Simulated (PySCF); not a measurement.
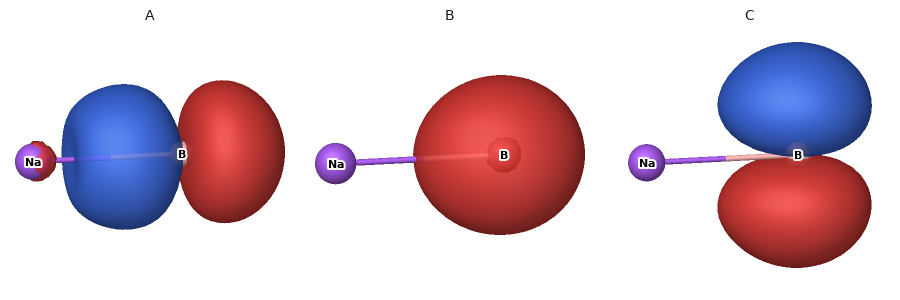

*NaB (charge +1, doublet). Three frontier α-spin orbitals, each drawn at the value that holds 80 % of its norm (red and blue are the two phases), in no order; of a degenerate pair one member is drawn.*

Level of theory: PBE0/pcseg-2, non-relativistic, at a bond length of 2.861 Å (PySCF 2.14.0).

Name the orbitals and rank them from lowest to highest energy.

Orbital B: σ, occupied in this spin, −16.38 eV; almost wholly on B.
Orbital A: σ, occupied in this spin, −10.91 eV; mainly on B (90 %).
Orbital C: π, empty in this spin, −7.47 eV; mainly on B (95 %).
